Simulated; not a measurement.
# C2H10NSi···H3OSi: what the fields show

```xyz
19

Si   -0.5275    1.4363   -0.1118
N     0.8426    0.2026   -0.1001
C     1.3536   -0.1203   -1.4294
C     1.9003    0.5072    0.8608
H    -1.5343    1.1611   -1.1554
H    -0.9516    1.8530    1.2369
H     0.2476    2.6136   -0.6460
H     0.0516   -0.5584    0.3036
O    -1.1955   -0.6346    0.6946
Si   -2.4566   -1.6357    0.6051
H     2.0746   -0.9377   -1.3605
H     0.5294   -0.4343   -2.0704
H     1.8439    0.7463   -1.8807
H     2.4293    1.4238    0.5832
H     1.4630    0.6339    1.8519
H     2.6164   -0.3172    0.8965
H    -2.6360   -2.2146   -0.7657
H    -3.7304   -0.9326    0.9452
H    -2.3203   -2.7924    1.5421
```

A transition-state structure; geometry: PBE0-D4/def2-TZVP.

All numbers below come from RKS PBE0-D4/def2-TZVPP.

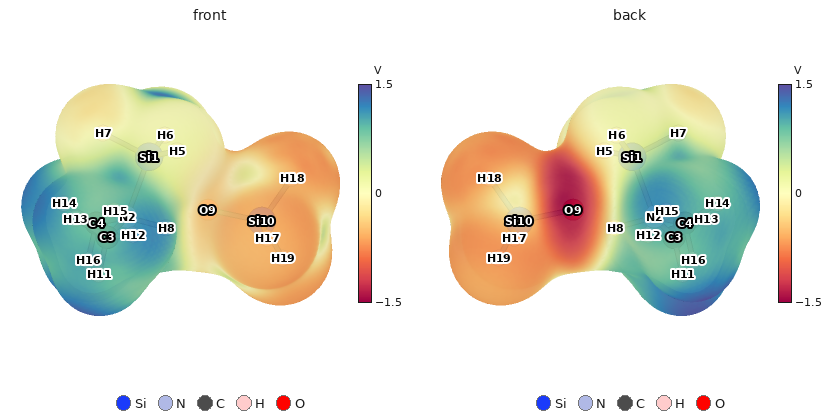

Figure 1. The molecular electrostatic potential painted on the density surface at 0.002 e/bohr³, seen from the front and from behind; the colour scale runs from red (negative) to blue (positive).

> Where is the surface potential most negative and most positive?

The most negative region (about −1.4 V) lies over O9, the most positive (about +1.4 V) over H11 and H16. O9 is a likely acceptor of a hydrogen bond.

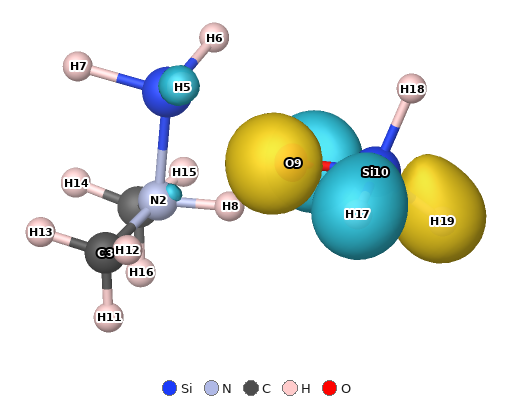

Figure 2. The HOMO−1 at ±0.15 Å⁻³ᐟ² (yellow and cyan are the two phases), seen at a tilt.

> Describe this orbital and give its energy.

By Hirshfeld shares it lies mainly on O9 (about 50 %), Si10 (about 20 %), H17 (about 15 %) and H19 (about 10 %). Its energy is −7.39 eV.

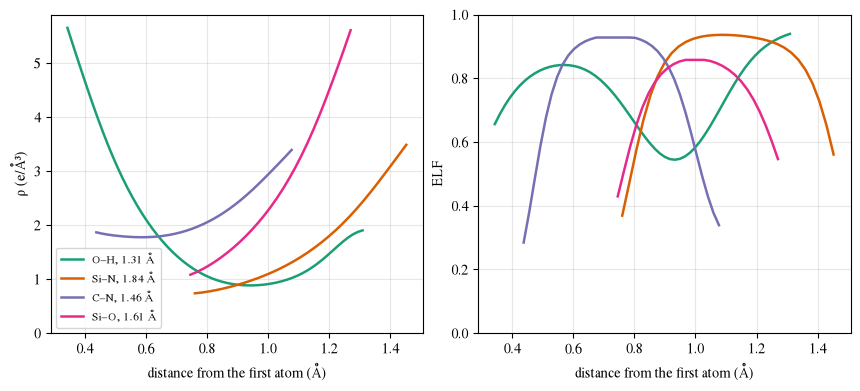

Figure 3. Total electron density and electron localisation function along straight lines between neighbouring atoms. The curves leave out the atomic cores.

> What can be read from the curves?

O9···H8 (1.31 Å): the density falls to about 0.88 e/Å³ on the way; the ELF climbs to about 0.85 towards the hydrogen, as it does in any bond to H.
Si–N (1.84 Å): ρ is about 0.93 e/Å³ halfway; the ELF peaks at about 0.95 between the atoms: a shared but strongly polarised pair.
C–N (1.46 Å): ρ is about 1.9 e/Å³ halfway; the ELF peaks at about 0.95 between the atoms; a shared electron pair.
Si–O (1.61 Å): the density is about 1.3 e/Å³ at the midpoint; the ELF peaks at about 0.85 between the atoms (a polar covalent bond).

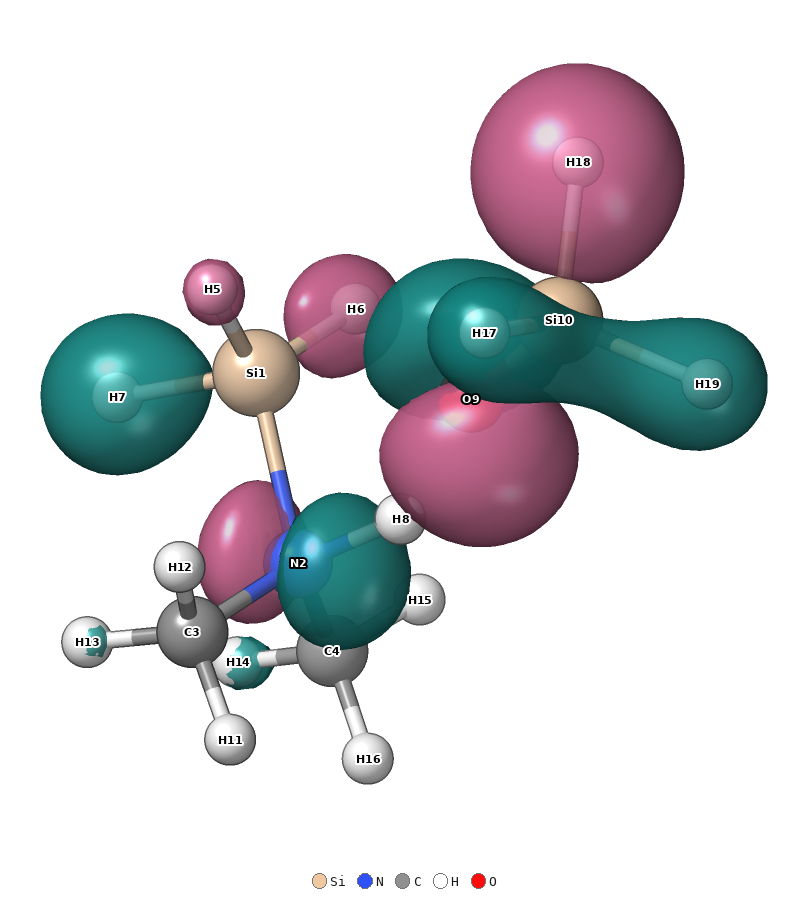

Figure 4. The HOMO at ±0.1 Å⁻³ᐟ² (teal and pink are the two phases), seen at an oblique angle.

> What is the character of this orbital?

By Hirshfeld shares it lies mainly on O9 (about 40 %), Si10 (about 15 %), H18 (about 15 %) and N2 (about 10 %). Its energy is −7.30 eV.

The PBE0-D4/def2-TZVPP run behind this (19 atoms in its input) needed 1.9 s (wall time) on one NVIDIA H100 GPU, with 4 threads of AMD EPYC 7R13. The command was `dft run in.yaml --threads 4 --pin off --events-out ev --progress --plain --max-ram 41984MiB --backend cuda --devices 0, --max-vram 37GiB`. The host and GPU were shared with other jobs. The program was a development build.
